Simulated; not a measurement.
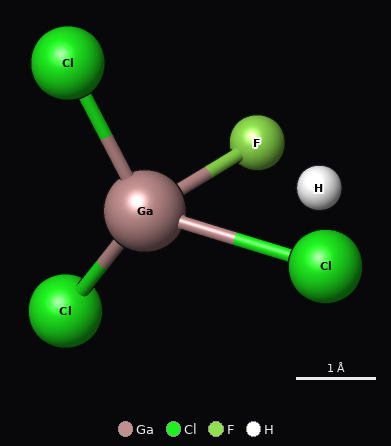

Fig. 1: The structure as given in the input (ball-and-stick view, seen at a tilt). Sticks mark near contacts. Bond lengths as drawn: Cl–Ga 2.24 to 2.59 Å and F–Ga 2.00 Å.

# Geometry relaxation of GaHCl3F

- system: GaHCl3F
- method: RKS B3LYP-D4/def2-SVP

The input holds or restrains some coordinates. It belongs to a series of runs on one base structure; here: pulled along the bonds that form and break, towards end B.

**Log**
```
The last accepted step is kept in [file] (removed where the run ends without a failure and the disk answers)
Engine: dft, aarch64-unknown-linux-gnu
Functional definition: B3LYP
  parameter a0 = 0.2
  parameter ax = 0.72
  parameter ac = 0.81
  exchange = (1 - a0 - ax)*slater_x + ax*b88_x + a0*exact_x
  correlation = (1 - ac)*vwn_rpa_c + ac*lyp_c
1032 factors; integrals over basis functions are off by at most 3.6e-4 eV
mean field evaluation 1: about -92661.7415 eV, gradient 4.1e1 eV
mean field evaluation 2: about -92655.3812 eV, gradient 7.5e1 eV
mean field evaluation 4: about -92664.7170 eV, gradient 2.7e0 eV
mean field evaluation 8: about -92664.7354 eV, gradient 2.4e-2 eV
mean field -92664.73537656 eV, -3405.3662146749 hartree, gradient 6.0e-5 eV, S^2 0.000000; 0 other end points of the search recorded, 0 dependent functions left out
the calculation of the forces begins
reference -92664.73562015 eV, -3405.3662236268 hartree; 46, 46 occupied and 59, 59 virtual orbitals, 1032 factors
relax step   1: F+E_penalty+E_count = -92665.05119821 eV  Δ(F+E_penalty+E_count) = +0.000e0 eV  max|allowed force component| = 1.593e0 eV/Å  E_restraint = 24.98155482 eV  max|allowed force component, restraints' pulls added| = 2.725e1 eV/Å  Δτ_max = 0.0000 Å  (27 SCF iters, accepted)
  distance Ga 0 - F 4 = 2.0000 Å
  distance H 5 - Cl 1 = 1.6374 Å
  distance Ga 0 - Cl 1 = 2.5900 Å
  distance H 5 - F 4 = 1.2360 Å
these checks for a lower state are left out or cut short: starts, cluster_reference, orbital_swaps, neighbouring_geometries, increment
1032 factors; integrals over basis functions are off by at most 4.1e-4 eV
mean field evaluation 16: about -92663.7492 eV, gradient 1.6e1 eV
mean field -92664.57553570 eV, -3405.3603406316 hartree, gradient 1.2e-5 eV, S^2 0.000000; 0 other end points of the search recorded, 0 dependent functions left out
the calculation of the forces begins
reference -92664.57578271 eV, -3405.3603497093 hartree; 46, 46 occupied and 59, 59 virtual orbitals, 1032 factors
relax step   2: F+E_penalty+E_count = -92664.88535020 eV  Δ(F+E_penalty+E_count) = +1.658e-1 eV  max|allowed force component| = 2.138e0 eV/Å  E_restraint = 10.09595087 eV  max|allowed force component, restraints' pulls added| = 1.968e1 eV/Å  Δτ_max = 0.1968 Å  (34 SCF iters, accepted)
  distance Ga 0 - F 4 = 1.9089 Å
  distance H 5 - Cl 1 = 1.5236 Å
  distance Ga 0 - Cl 1 = 2.9368 Å
  distance H 5 - F 4 = 1.5262 Å
these checks for a lower state are left out or cut short: starts, cluster_reference, orbital_swaps, neighbouring_geometries, increment
1032 factors; integrals over basis functions are off by at most 7.8e-4 eV
mean field -92664.81646746 eV, -3405.3691947105 hartree, gradient 1.5e-5 eV, S^2 0.000000; 0 other end points of the search recorded, 0 dependent functions left out
the calculation of the forces begins
reference -92664.81671624 eV, -3405.3692038530 hartree; 46, 46 occupied and 59, 59 virtual orbitals, 1032 factors
relax step   3: F+E_penalty+E_count = -92665.11941170 eV  Δ(F+E_penalty+E_count) = -2.341e-1 eV  max|allowed force component| = 1.582e0 eV/Å  E_restraint = 2.21792025 eV  max|allowed force component, restraints' pulls added| = 8.469e0 eV/Å  Δτ_max = 0.1948 Å  (34 SCF iters, accepted)
  distance Ga 0 - F 4 = 1.8021 Å
  distance H 5 - Cl 1 = 1.3880 Å
  distance Ga 0 - Cl 1 = 3.1758 Å
  distance H 5 - F 4 = 1.8605 Å
these checks for a lower state are left out or cut short: starts, cluster_reference, orbital_swaps, neighbouring_geometries, increment
1032 factors; integrals over basis functions are off by at most 9.8e-4 eV
mean field evaluation 32: about -92664.7701 eV, gradient 1.2e1 eV
mean field -92665.03296145 eV, -3405.3771507180 hartree, gradient 1.0e-5 eV, S^2 0.000000; 0 other end points of the search recorded, 0 dependent functions left out
the calculation of the forces begins
reference -92665.03321431 eV, -3405.3771600106 hartree; 46, 46 occupied and 59, 59 virtual orbitals, 1032 factors
relax step   4: F+E_penalty+E_count = -92665.32441456 eV  Δ(F+E_penalty+E_count) = -2.050e-1 eV  max|allowed force component| = 1.108e0 eV/Å  E_restraint = 0.07168893 eV  max|allowed force component, restraints' pulls added| = 1.458e0 eV/Å  Δτ_max = 0.1911 Å  (29 SCF iters, accepted)
  distance Ga 0 - F 4 = 1.7237 Å
  distance H 5 - Cl 1 = 1.3232 Å
  distance Ga 0 - Cl 1 = 3.4038 Å
  distance H 5 - F 4 = 2.0933 Å
these checks for a lower state are left out or cut short: starts, cluster_reference, orbital_swaps, neighbouring_geometries, increment
1032 factors; integrals over basis functions are off by at most 9.5e-4 eV
mean field -92665.24719880 eV, -3405.3850237954 hartree, gradient 1.3e-5 eV, S^2 0.000000; 0 other end points of the search recorded, 0 dependent functions left out
the calculation of the forces begins
reference -92665.24745306 eV, -3405.3850331392 hartree; 46, 46 occupied and 59, 59 virtual orbitals, 1032 factors
relax step   5: F+E_penalty+E_count = -92665.53792602 eV  Δ(F+E_penalty+E_count) = -2.135e-1 eV  max|allowed force component| = 8.381e-1 eV/Å  E_restraint = 0.04059937 eV  max|allowed force component, restraints' pulls added| = 8.355e-1 eV/Å  Δτ_max = 0.1996 Å  (34 SCF iters, accepted)
  distance Ga 0 - F 4 = 1.7268 Å
  distance H 5 - Cl 1 = 1.3325 Å
  distance Ga 0 - Cl 1 = 3.4196 Å
  distance H 5 - F 4 = 2.1070 Å
these checks for a lower state are left out or cut short: starts, cluster_reference, orbital_swaps, neighbouring_geometries, increment
1032 factors; integrals over basis functions are off by at most 9.6e-4 eV
mean field -92665.24536017 eV, -3405.3849562269 hartree, gradient 7.6e-6 eV, S^2 0.000000; 0 other end points of the search recorded, 0 dependent functions left out
the calculation of the forces begins
reference -92665.24561497 eV, -3405.3849655909 hartree; 46, 46 occupied and 59, 59 virtual orbitals, 1032 factors
relax step   6: F+E_penalty+E_count = -92665.53778603 eV  Δ(F+E_penalty+E_count) = +1.400e-4 eV  max|allowed force component| = 1.494e0 eV/Å  E_restraint = 0.02225450 eV  max|allowed force component, restraints' pulls added| = 1.135e0 eV/Å  Δτ_max = 0.1322 Å  (30 SCF iters, accepted)
  distance Ga 0 - F 4 = 1.7352 Å
  distance H 5 - Cl 1 = 1.3565 Å
  distance Ga 0 - Cl 1 = 3.4326 Å
  distance H 5 - F 4 = 2.1172 Å
these checks for a lower state are left out or cut short: starts, cluster_reference, orbital_swaps, neighbouring_geometries, increment
1032 factors; integrals over basis functions are off by at most 1.0e-3 eV
mean field -92665.28325861 eV, -3405.3863489691 hartree, gradient 1.1e-5 eV, S^2 0.000000; 0 other end points of the search recorded, 0 dependent functions left out
the calculation of the forces begins
reference -92665.28351290 eV, -3405.3863583140 hartree; 46, 46 occupied and 59, 59 virtual orbitals, 1032 factors
relax step   7: F+E_penalty+E_count = -92665.57809422 eV  Δ(F+E_penalty+E_count) = -4.031e-2 eV  max|allowed force component| = 9.648e-1 eV/Å  E_restraint = 0.03248859 eV  max|allowed force component, restraints' pulls added| = 7.182e-2 eV/Å  Δτ_max = 0.1713 Å  (30 SCF iters, accepted)
  distance Ga 0 - F 4 = 1.7290 Å
  distance H 5 - Cl 1 = 1.3343 Å
  distance Ga 0 - Cl 1 = 3.4338 Å
  distance H 5 - F 4 = 2.1169 Å
1032 factors; integrals over basis functions are off by at most 1.0e-3 eV
mean field evaluation 64: about -92654.1732 eV, gradient 8.5e1 eV
```

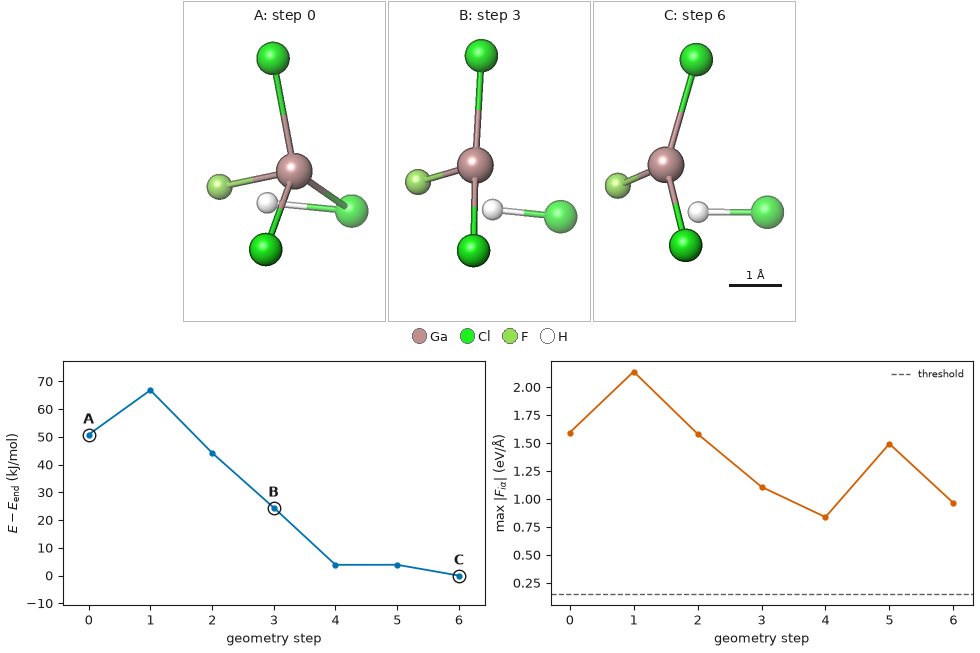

Fig. 2: Frames of the restrained relaxation (ball-and-stick view, seen at an oblique angle) above the curves, on which the letters mark them (the first geometry is step 0 here and step 1 in the log).

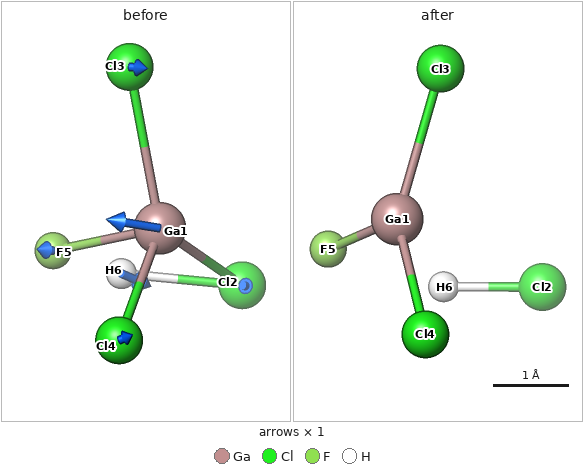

Fig. 3: Before (left) and after (right) the restrained relaxation, at one scale (ball-and-stick view, seen at an oblique angle). The blue arrows give the displacements, at true length. The largest move after the best rigid fit is that of Ga1, 0.78 Å. By element the largest moves are Ga 0.78 Å, H 0.59 Å, F 0.30 Å, Cl 0.29 Å. Distances before and after: Ga1–Cl2 2.590 → 3.434 Å, Cl2–H6 1.637 → 1.334 Å, Ga1–F5 2.000 → 1.729 Å, Ga1–Cl3 2.240 → 2.125 Å. Bonds break: Ga1–Cl2 (2.59 → 3.43 Å). Among the angles that change: Cl3–Ga1–F5 97.0° → 117.6°, Cl4–Ga1–F5 101.2° → 117.4°, Cl3–Ga1–Cl4 120.0° → 124.9°. After 6 geometry steps the energy has fallen by 50.8 kJ/mol. Largest force component: 1.6 eV/Å at the start, 0.96 eV/Å at the end. (Atoms are counted from 1 in the order of the input.)

```
mean field -92665.28325861 eV, -3405.3863489691 hartree, gradient 1.1e-5 eV, S^2 0.000000; 1 other end points of the search recorded, 0 dependent functions left out
the calculation of the forces begins
reference -92665.28351290 eV, -3405.3863583140 hartree; 46, 46 occupied and 59, 59 virtual orbitals, 1032 factors
Total energy: -92665.57834850 eV, -3405.3971933225 hartree
Atom 0 at     0.019059    -0.552508    -0.550785 Å, force    -0.001172     0.831080    -0.201847 eV/Å
Atom 1 at     0.049478    -0.005262     2.838942 Å, force    -0.029882    -0.964843    -0.615461 eV/Å
Atom 2 at     1.894546     0.279767    -1.103926 Å, force    -0.009810    -0.011423    -0.026046 eV/Å
Atom 3 at    -1.873815     0.225263    -1.124184 Å, force     0.008806    -0.006123    -0.021596 eV/Å
Atom 4 at     0.031815    -2.021143     0.361529 Å, force     0.004812    -0.740149     0.512646 eV/Å
Atom 5 at     0.024918    -1.237616     2.328124 Å, force     0.027245     0.891459     0.352304 eV/Å
Dipole moment:    -0.004023    -0.085692    -0.094242 e Å
```

**Trajectory as extended XYZ (Å, eV, eV/Å), 7 frames, from step=1 to step=7**
```
6
Properties=species:S:1:pos:R:3:forces:R:3 step=1 energy=-92665.05120
Ga    0.0000    0.0000    0.0000    0.0777  -1.4943  -0.5195
Cl    0.0000    0.0000    2.5900    0.0187  -0.3233  -1.5623
Cl    1.9398    0.0000   -1.1200   -1.0968   0.4509   0.8154
Cl   -1.9398    0.0000   -1.1200    1.1251   0.3718   0.8727
F     0.0836   -1.8961    0.6306   -0.1325   1.1636   1.5934
H     0.0624   -1.4154    1.7691    0.0078  -0.1687  -1.1996
6
Properties=species:S:1:pos:R:3:forces:R:3 step=2 energy=-92664.88535
Ga    0.0033   -0.0858   -0.1771    0.0552  -2.1383   0.0394
Cl    0.0022   -0.0487    2.7595    0.0772  -1.6649  -2.0192
Cl    1.9405    0.0055   -1.1212   -0.3049   0.5801   0.2868
Cl   -1.9391    0.0042   -1.1199    0.3982   0.4781   0.3863
F     0.0812   -1.8714    0.4937   -0.1619   1.3403   0.7720
H     0.0580   -1.3154    1.9148   -0.0638   1.4047   0.5347
6
Properties=species:S:1:pos:R:3:forces:R:3 step=3 energy=-92665.11941
Ga    0.0059   -0.1734   -0.3067   -0.0146  -1.5822  -0.0884
Cl    0.0038   -0.0826    2.8678    0.0632  -1.3574  -1.4547
Cl    1.9438    0.0170   -1.1215    0.3607   0.7291  -0.0697
Cl   -1.9402    0.0136   -1.1181   -0.2108   0.6009   0.0557
F     0.0781   -1.8548    0.3377   -0.1429   0.3997   0.7228
H     0.0546   -1.2313    2.0905   -0.0556   1.2098   0.8343
6
Properties=species:S:1:pos:R:3:forces:R:3 step=4 energy=-92665.32441
Ga    0.0092   -0.2962   -0.4531    0.0140   0.1675  -0.6713
Cl    0.0045   -0.0834    2.9441    0.0294  -0.5561  -0.6931
Cl    1.9816    0.0788   -1.1373    0.0611   0.5570  -0.0410
Cl   -1.9694    0.0636   -1.1260   -0.0326   0.4790   0.0106
F     0.0649   -1.8618    0.2660   -0.0456  -1.1085   1.0832
H     0.0552   -1.2125    2.2560   -0.0263   0.4611   0.3117
6
Properties=species:S:1:pos:R:3:forces:R:3 step=5 energy=-92665.53793
Ga    0.0139   -0.4578   -0.4841    0.1221   0.6489  -0.6234
Cl    0.1481   -0.0645    2.9102   -0.2509  -0.8381  -0.6817
Cl    1.9004    0.2570   -1.1760   -0.1213   0.1004   0.1001
Cl   -1.8928    0.1588   -1.2071    0.0717   0.0921   0.1326
F     0.0694   -1.9599    0.3657   -0.0794  -0.7794   0.6877
H    -0.0930   -1.2450    2.3410    0.2579   0.7761   0.3846
6
Properties=species:S:1:pos:R:3:forces:R:3 step=6 energy=-92665.53779
Ga    0.0227   -0.5132   -0.5651    0.0466   0.6206  -0.1127
Cl    0.1267   -0.0396    2.8331   -0.2708  -1.4298  -0.5660
Cl    1.8932    0.3012   -1.1777   -0.0830  -0.0325   0.0088
Cl   -1.8770    0.2051   -1.2053    0.0632  -0.0170   0.0220
F     0.0478   -1.9406    0.4212   -0.0339  -0.6349   0.3084
H    -0.0673   -1.3244    2.4435    0.2779   1.4936   0.3395
6
Properties=species:S:1:pos:R:3:forces:R:3 step=7 energy=-92665.57809
Ga    0.0191   -0.5525   -0.5508   -0.0012   0.8311  -0.2018
Cl    0.0495   -0.0053    2.8389   -0.0299  -0.9648  -0.6155
Cl    1.8945    0.2798   -1.1039   -0.0098  -0.0114  -0.0260
Cl   -1.8738    0.2253   -1.1242    0.0088  -0.0061  -0.0216
F     0.0318   -2.0211    0.3615    0.0048  -0.7401   0.5126
H     0.0249   -1.2376    2.3281    0.0272   0.8915   0.3523
```

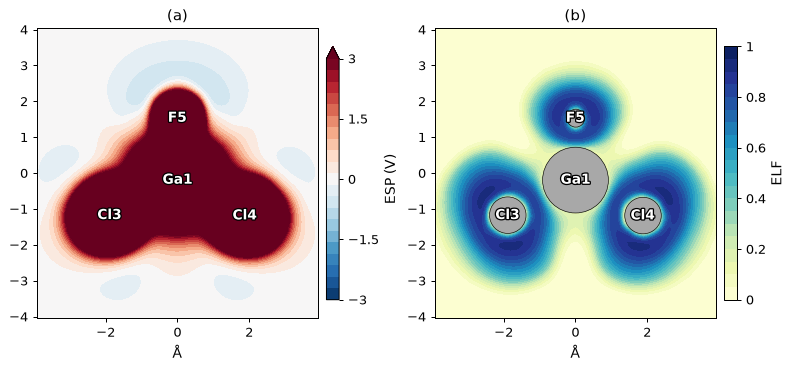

Fig. 4: (a) electrostatic potential; (b) electron localisation function on the plane of atoms Cl3, Ga1 and Cl4. Grey discs, where drawn, cover atomic cores. Ga–F (1.73 Å): the ELF peaks at about 0.80 in the valence shell of F, 0.5 Å from its nucleus, and is about 0.20 at the midpoint. Ga–Cl (2.13 Å): the ELF peaks at about 0.80 in the valence shell of Cl, 0.8 Å from its nucleus, and is about 0.55 at the midpoint.

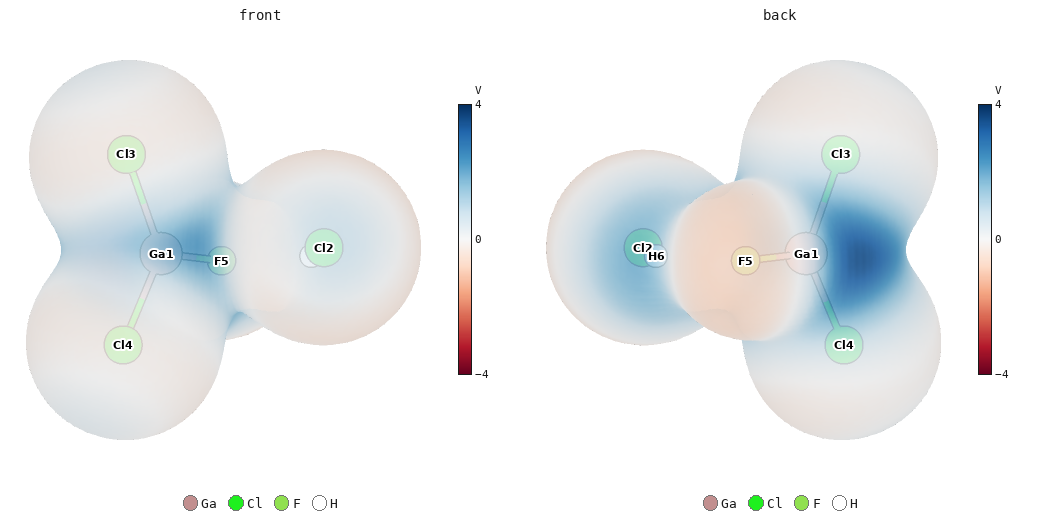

Fig. 5: The electrostatic potential painted on the density surface at 0.002 e/bohr³, seen face on and from behind; red is negative and blue positive.

This output came from the following input.

**The input**
```yaml
crystal:
  periodic: [false, false, false]
  atoms:
    - { symbol: Ga, position_ang: [0.0, 0.0, 0.0] }
    - { symbol: Cl, position_ang: [0.0, 0.0, 2.59] }
    - { symbol: Cl, position_ang: [1.9398, 0.0, -1.12] }
    - { symbol: Cl, position_ang: [-1.9398, 0.0, -1.12] }
    - { symbol: F, position_ang: [0.0836, -1.8961, 0.6306] }
    - { symbol: H, position_ang: [0.0624, -1.4154, 1.7691] }
basis:
  gaussian: { orbitals: def2-SVP }
hamiltonian:
  xc: b3lyp
  dispersion: d4
relax:
  f_tol: 0.15
  max_steps: 25
  restrain:
    - { distance: [0, 4], at: 1.7, k: 30.0 }
    - { distance: [5, 1], at: 1.37, k: 30.0 }
    - { distance: [0, 1], at: 3.44, k: 30.0 }
    - { distance: [5, 4], at: 2.12, k: 30.0 }
output:
  orbitals: {}
```

Launched with:
```bash
dft run input.yaml --threads 2 --pin off --max-ram 3072MiB --backend cpu --events-out ev --progress --plain --runs-dir out
```

**Summary**

| quantity | value |
| --- | --- |
| outcome | converged under the restraints of the input |
| total energy | −92665.5783 eV |
| mean-field energy | −92665.2835 eV |
| largest force (length of the vector) at the end, held atoms and coordinates included | 1.145 eV/Å |
| hardware | 2 threads of Arm Neoverse V1, 24 GiB of memory available, shared host |
| wall time | 30 s (CPU time 58 s) |
| peak memory | 0.26 GiB |
